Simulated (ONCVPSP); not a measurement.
**Pseudopotential generation for Cl: ONCV, PBEsol**

Aim: build the potential from the settings below, then test how well it stands in for the atom: other configurations, scattering, ghost states and the plane-wave cutoff that it needs.

The numbers are computed with ONCVPSP 4.0.1 (PBEsol, scalar-relativistic, spin-unpolarised reference atom).

## 1. Settings

Typed settings, in words:

```
element                 : chlorine (Cl, Z = 17)
type                    : optimised norm-conserving Vanderbilt (ONCV)
frozen core             : [He]
valence charge          : 15
reference configuration : 2s2 2p6 3s2 3p3 (charge +2)
partial waves           : 2s+3s: rc 0.80 bohr, ncon 4, nbas 7, qcut 15.4 1/bohr, 3 projectors, debl 0.5 Ha; 2p+3p: rc 0.85 bohr, ncon 3, nbas 7, qcut 14.8 1/bohr, 2 projectors
local potential         : polynomial inside 0.55 bohr (lpopt 5, dvloc0 0 Ha)
core correction         : polynomial model core, fcfact 0.2
```

## 2. The generation run

Input file Cl.dat:

```
# ATOM AND REFERENCE CONFIGURATION
# atsym  z   nc   nv     iexc    psfile
  Cl 17.00    1    4  -116133      upf
#
#   n    l    f
    1    0    2.00
    2    0    2.00
    2    1    6.00
    3    0    2.00
    3    1    3.00
#
# PSEUDOPOTENTIAL AND OPTIMIZATION
# lmax
    1
#
#   l,   rc,      ep,       ncon, nbas, qcut
    0    0.80    0.00    4    7   15.40
    1    0.85    0.00    3    7   14.80
#
# LOCAL POTENTIAL
# lloc, lpopt,  rc(5),   dvloc0
    4    5    0.55    0.00
#
# VANDERBILT-KLEINMAN-BYLANDER PROJECTORs
# l, nproj, debl
    0    3    0.50
    1    2    2.50
#
# MODEL CORE CHARGE
# icmod, fcfact, rcfact
    1    0.20    0.00
#
# LOG DERIVATIVE ANALYSIS
# epsh1, epsh2, depsh
  -12.00    5.00    0.04
#
# OUTPUT GRID
# rlmax, drl
    6.00    0.01
#
# TEST CONFIGURATIONS
# ncnf
    4
# nvcnf
#   n    l    f
    4
    2    0    2.00
    2    1    6.00
    3    0    2.00
    3    1    5.00
#
    4
    2    0    2.00
    2    1    6.00
    3    0    2.00
    3    1    4.00
#
    4
    2    0    2.00
    2    1    6.00
    3    0    2.00
    3    1    2.00
#
    4
    2    0    2.00
    2    1    6.00
    3    0    1.00
    3    1    5.00
#
```

Command:

```sh
$ oncvpsp.x < Cl.dat > Cl.out
```

The output, Cl.out (without the consistency checks and plot data):

```text
ONCVPSP  (Optimized Norm-Conservinng Vanderbilt PSeudopotential)
scalar-relativistic version 4.0.1

#   n    l    f        energy (Ha)
    1    0    2.00    -1.0199703E+02
    2    0    2.00    -1.0291455E+01
    2    1    6.00    -8.0614366E+00
    3    0    2.00    -1.6472562E+00
    3    1    3.00    -1.1624871E+00

Reference configufation results
  iterations    21
  all-electron total energy (Ha)   -4.59299011D+02

Begin loop to  construct optimized pseudo wave functions
and semi-local pseudopoentials for all angular momenta

WARNING wellstate: negative energy specified for n= 4 l=  0
WARNING scattering state with energy  0.25000000
WARNING will be used for the first projector

   Wellstate for l =  0  n =  5
     eigenvalue =   0.2500
     asymptotic potential =   0.7500
     half-point radius =  5.0409

Calculating optimized projector #   1

 for l=   0

    Fraction of norm inside rc  0.951753
    Optimizing pswf for qcut=  15.39 a_B^-1,  ecut= 118.38 Ha
    Residual kinetic energy error=  4.33D-07 Ha

    Energy error per electron        Cutoff
         Ha          eV             Ha
         0.01000     0.27211       39.35
         0.00100     0.02721       48.96
         0.00010     0.00272       74.03
         0.00001     0.00027       98.28

Calculating optimized projector #   2

 for l=   0

    Fraction of norm inside rc  0.080148
    Optimizing pswf for qcut=  15.39 a_B^-1,  ecut= 118.38 Ha
    Residual kinetic energy error=  5.32D-06 Ha

    Energy error per electron        Cutoff
         Ha          eV             Ha
         0.01000     0.27211       32.37
         0.00100     0.02721       44.57
         0.00010     0.00272       92.05
         0.00001     0.00027      112.67

Calculating optimized projector #   3

 for l=   0

    Fraction of norm inside rc  0.013107
    Optimizing pswf for qcut=  15.39 a_B^-1,  ecut= 118.38 Ha
    Residual kinetic energy error=  1.24D-06 Ha

    Energy error per electron        Cutoff
         Ha          eV             Ha
         0.01000     0.27211       24.19
         0.00100     0.02721       35.60
         0.00010     0.00272       71.62
         0.00001     0.00027      101.49

Calculating optimized projector #   1

 for l=   1

    Fraction of norm inside rc  0.967720
    Optimizing pswf for qcut=  14.80 a_B^-1,  ecut= 109.51 Ha
    Residual kinetic energy error=  8.54D-05 Ha

    Energy error per electron        Cutoff
         Ha          eV             Ha
         0.01000     0.27211       84.02
         0.00100     0.02721       96.68
         0.00010     0.00272      109.34
         0.00001     0.00027      328.14

Calculating optimized projector #   2

 for l=   1

    Fraction of norm inside rc  0.082552
    Optimizing pswf for qcut=  14.80 a_B^-1,  ecut= 109.51 Ha
    Residual kinetic energy error=  1.39D-04 Ha

    Energy error per electron        Cutoff
         Ha          eV             Ha
         0.01000     0.27211       80.20
         0.00100     0.02721       97.03
         0.00010     0.00272      113.10
         0.00001     0.00027      296.85

Construct Vanderbilt / Kleinmman-Bylander projectors

B matrix Hermiticity error, ll=   0
   1   2    1.8237E-03
   1   3    8.6549E-04
   2   3   -6.7207E-05

  Orthonormal projector coefficients  4.0714E+01  1.0258E+01  1.9963E+00

B matrix Hermiticity error, ll=   1
   1   2    1.1373E-03

  Orthonormal projector coefficients -1.2652E+01 -5.5779E+00

Model core correction analysis
  based on d2Exc/dn_idn_j

d2excae - all-electron derivatives

   -1.047288D-01   -9.483106D-02   -5.930149D-03   -3.946666D-03
   -9.489848D-02   -1.066871D-01   -6.184017D-03   -5.912875D-03
   -8.222739D-03   -8.096512D-03   -1.311625D-03   -1.008222D-03
   -5.649967D-03   -7.332373D-03   -9.561895D-04   -9.088931D-04

d2excps - pseudofunction derivatives with no core correction

   -1.105194D-01   -9.707289D-02   -8.004947D-03   -5.702641D-03
   -9.713875D-02   -1.005406D-01   -5.637435D-03   -5.216897D-03
   -1.029891D-02   -7.549207D-03   -1.456392D-03   -1.034500D-03
   -7.405754D-03   -6.636009D-03   -9.823317D-04   -8.238431D-04

rms 2nd derivative error    2.471503E-03

Polynomial model core charge

d2excps - pseudofunction derivatives with core correction

   -9.861005D-02   -9.506376D-02   -6.488393D-03   -5.452400D-03
   -9.512935D-02   -1.001319D-01   -5.375007D-03   -5.149900D-03
   -8.780227D-03   -7.286739D-03   -1.263753D-03   -1.003014D-03
   -7.155407D-03   -6.569027D-03   -9.508461D-04   -8.151739D-04

rms 2nd derivative error    2.347332E-03

Pseudoatom total energy -174.511215

Diagnostic tests using Vanderbilt-Kleinman-Bylander pseudopotentials
  1 or more projectors used as specified by nproj input data

   l    rcore       rmatch      e in        delta e   norm test  slope test

   0   0.8003394   0.8246394 -10.2914555   0.0000460   1.0003052   1.0002756
   0   0.8003394   0.8246394  -1.6472562   0.0000620   1.0001128   1.0000702
   0   0.8003394   0.8246394   0.2500000   0.0004215   1.0004808   1.0004808

   1   0.8547753   0.8807281  -8.0614366  -0.0000964   1.0002349   1.0002196
   1   0.8547753   0.8807281  -1.1624871   0.0000186   1.0000389   1.0001049

 Testing for bound ghosts
   n   l    E NL Schr. Eq   E Basis Diag.   E Cutoff

   1   0      -10.291409      -10.291405    412.02
   2   0       -1.647194       -1.440848    412.02

   2   1       -8.061533       -8.061421    306.72
   3   1       -1.162468       -0.952479    306.72

 Testing for highly-localized positive-energy ghosts
       l    <radius>/rc     E Basis Diag.   E Cutoff

Test configuration 0

   n   l     f        eae           eps        diff
   1   0  2.0000 -101.99702832
   2   0  2.0000  -10.29145545  -10.29140948    4.60D-05
   2   1  6.0000   -8.06143662   -8.06153305   -9.64D-05
   3   0  2.0000   -1.64725619   -1.64719422    6.20D-05
   3   1  3.0000   -1.16248711   -1.16246850    1.86D-05

    Total energies and differences
      AE_ref= -4.59299011D+02  AE_tst= -4.59299011D+02  dif=  0.00D+00
      PS_ref= -1.74511215D+02  PS_tst= -1.74511215D+02  dif= -3.69D-13
      PSP excitation error=  3.69D-13

Test configuration 1

   n   l     f        eae           eps        diff
   1   0  2.0000 -100.94387123
   2   0  2.0000   -9.26784896   -9.26873063   -8.82D-04
   2   1  6.0000   -7.03455371   -7.03978922   -5.24D-03
   3   0  2.0000   -0.75771173   -0.75753855    1.73D-04
   3   1  5.0000   -0.31463270   -0.31468285   -5.02D-05

    Total energies and differences
      AE_ref= -4.59299011D+02  AE_tst= -4.60740811D+02  dif= -1.44D+00
      PS_ref= -1.74511215D+02  PS_tst= -1.75953229D+02  dif= -1.44D+00
      PSP excitation error=  2.14D-04

Test configuration 2

   n   l     f        eae           eps        diff
   1   0  2.0000 -101.42459736
   2   0  2.0000   -9.73857525   -9.73905627   -4.81D-04
   2   1  6.0000   -7.50641650   -7.50983337   -3.42D-03
   3   0  2.0000   -1.17629622   -1.17618556    1.11D-04
   3   1  4.0000   -0.71222314   -0.71228878   -6.56D-05

    Total energies and differences
      AE_ref= -4.59299011D+02  AE_tst= -4.60232365D+02  dif= -9.33D-01
      PS_ref= -1.74511215D+02  PS_tst= -1.75444676D+02  dif= -9.33D-01
      PSP excitation error=  1.07D-04

Test configuration 3

   n   l     f        eae           eps        diff
   1   0  2.0000 -102.65275710
   2   0  2.0000  -10.91661281  -10.91589167    7.21D-04
   2   1  6.0000   -8.68988166   -8.68492016    4.96D-03
   3   0  2.0000   -2.16031144   -2.16025319    5.83D-05
   3   1  2.0000   -1.65602073   -1.65574376    2.77D-04

    Total energies and differences
      AE_ref= -4.59299011D+02  AE_tst= -4.57893165D+02  dif=  1.41D+00
      PS_ref= -1.74511215D+02  PS_tst= -1.73105398D+02  dif=  1.41D+00
      PSP excitation error=  2.99D-05

Test configuration 4

   n   l     f        eae           eps        diff
   1   0  2.0000 -101.47233771
   2   0  2.0000   -9.78658353   -9.79143241   -4.85D-03
   2   1  6.0000   -7.55361550   -7.56073818   -7.12D-03
   3   0  1.0000   -1.19980923   -1.19989543   -8.62D-05
   3   1  5.0000   -0.73274168   -0.73289563   -1.54D-04

    Total energies and differences
      AE_ref= -4.59299011D+02  AE_tst= -4.59766787D+02  dif= -4.68D-01
      PS_ref= -1.74511215D+02  PS_tst= -1.74979212D+02  dif= -4.68D-01
      PSP excitation error=  2.21D-04
```

It took 3.8 s on 1 thread of AMD EPYC 9R14, shared host.

The projector energies used in the s channel were -10.291, -1.647, 0.250 Ha; the program set a typed value aside.

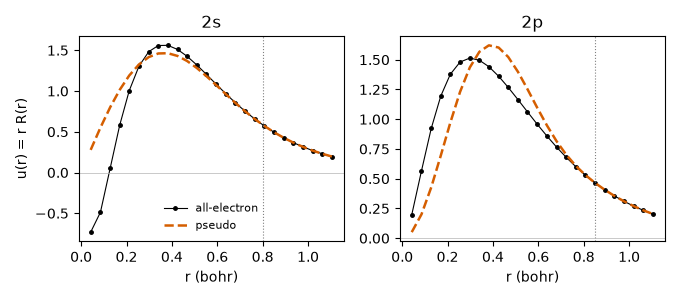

Bound waves of the atom and their pseudo partners (2s, 2p), with the matching radii dotted. The curves join 26 sampled radii.

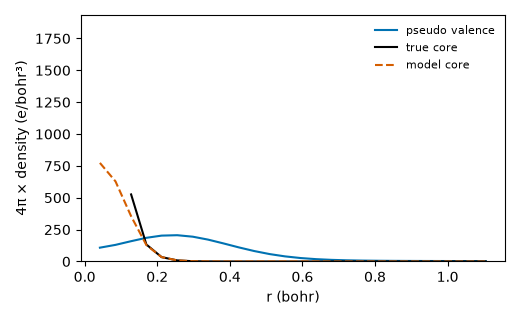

Valence density, true core and model core. The true core is left out near the nucleus, where the program caps it.

## 3. The configuration tests of the same run

Excitation and ionisation energies from 2s2 2p6 3s2 3p3, with the error of the potential.

| valence configuration | charge | ΔE all-electron (eV) | error AE − PS (meV) |
| --- | --- | --- | --- |
| 2s2 2p6 3s2 3p5 | 0 | -39.233 | +5.8 |
| 2s2 2p6 3s2 3p4 | +1 | -25.398 | +2.9 |
| 2s2 2p6 3s2 3p2 | +3 | 38.255 | +0.8 |
| 2s2 2p6 3s1 3p5 | +1 | -12.729 | +6.0 |

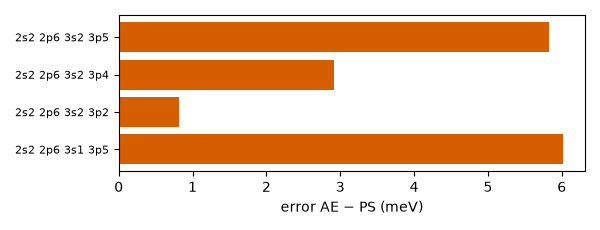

Error of the potential in each test configuration.

## 4. Does it scatter like the atom?

Taken from the files of the generation run. The phase is arctan(r·R′/R) of the radial function R, unwrapped, with energies in Ha. A pole is an energy at which the radial function vanishes at the test radius. The pseudo phase is shifted by a multiple of π to meet the all-electron one at the reference energy. Levels narrower than the energy grid can be missing from the poles. The last column is the largest difference on the grid between −0.5 and +0.5 Ha.

```tsv
channel	radius (bohr)	reference (Ha)	poles AE	poles PS	window around the reference with phases within 0.05 rad (Ha)	largest difference near zero (rad)
s	0.81	-1.65	-9.02	-9.02	the whole range	0.000
p	0.87	-1.16	-7.38	-7.38	the whole range	0.001
```

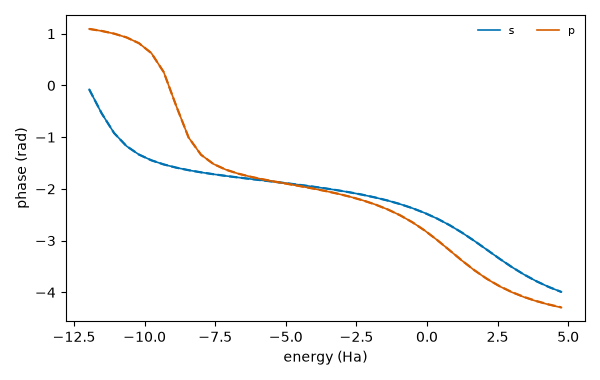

All-electron (solid) and pseudo (dashed) phases against energy.

## 5. Convergence and ghost test

Read off the output, the cutoffs (Ha) at which the residual kinetic energy of the hardest occupied pseudo-wave falls to 1 and 0.1 mHa per electron: 97 Ha and 113 Ha.

The program's own ghost test: no bound ghost flagged; no localised positive-energy state flagged.

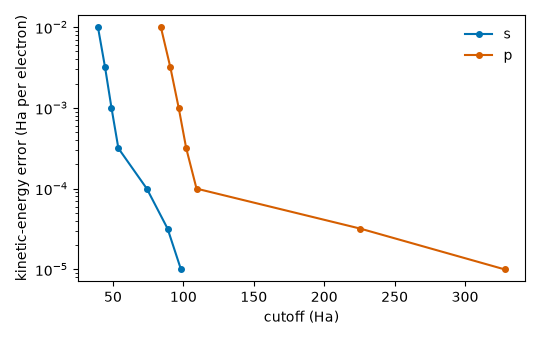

Convergence profile of the first projector's wave in each channel.

## 6. Results

```
                                                quantity                          value
  cutoffs for 1 and 0.1 mHa per electron, occupied waves               97 Ha and 113 Ha
                                            bound ghosts                     none found
                                          GHOST(+) flags             none at low energy
                            largest test error (AE − PS)  +6.0 meV, for 2s2 2p6 3s1 3p5
largest phase difference near zero energy, channels read                      0.001 rad
 rms error of d²Exc/dn², without and with the model core              2.47 and 2.35 mHa
                 projector energies reset by the program   s: -10.291, -1.647, 0.250 Ha
```

**Reading.** By total energies transferability is good: the largest error is 6.0 meV on 12.7 eV, for 2s2 2p6 3s1 3p5. It counts as very hard, with 97 Ha needed at the looser tolerance. The program's ghost test flags no bound state. Near zero energy the phases of the channels with partial waves agree within 0.001 rad. These are tests on the free atom; a crystal test is still owed.
